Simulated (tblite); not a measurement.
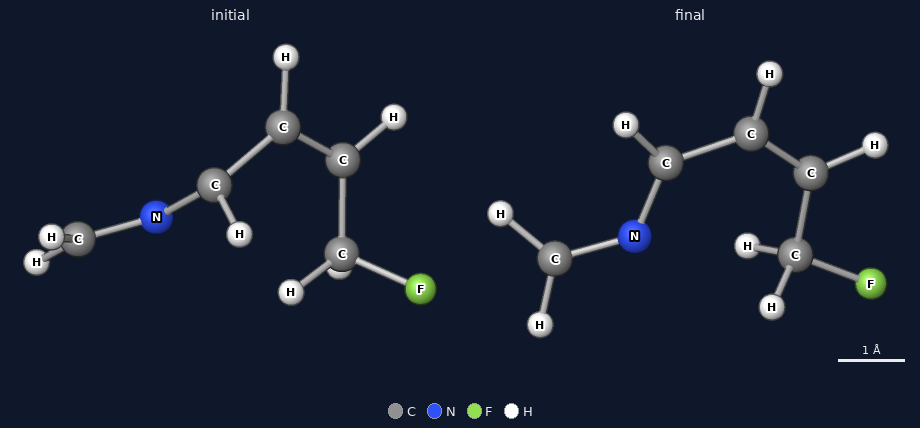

The structure of C5H7FN (multiplicity 2) before (left) and after (right) a relaxation, at one scale.

Style: ball-and-stick. Shown at a tilt.

All numbers below come from GFN2-xTB geometry optimisation, gas phase in tblite 0.8.0. 

**What changed between the two?**

The energy falls by 29.3 kcal/mol in 125 geometry steps. The largest move after the best rigid fit is that of an H atom, 2.02 Å. By element the largest moves are H 2.02 Å, F 1.20 Å, N 0.58 Å, C 0.39 Å. Among the contacts that change: C–N 1.418 → 1.325 Å, C–C 1.475 → 1.407 Å, C–H 1.132 → 1.097 Å, C–C 1.332 → 1.356 Å. Bond angles that change, for instance: N–C–C 114.1° → 122.4°, C–C–C 118.8° → 126.3°, C–C–H 122.6° → 115.7°. Groups turn about C–C by about 50°.

Timing: the GFN2-xTB geometry optimisation behind this (14 atoms in its input) took 0.65 s of wall time on one thread of Arm Neoverse V1, with a peak memory of 0.17 GiB. The host was shared with other jobs.
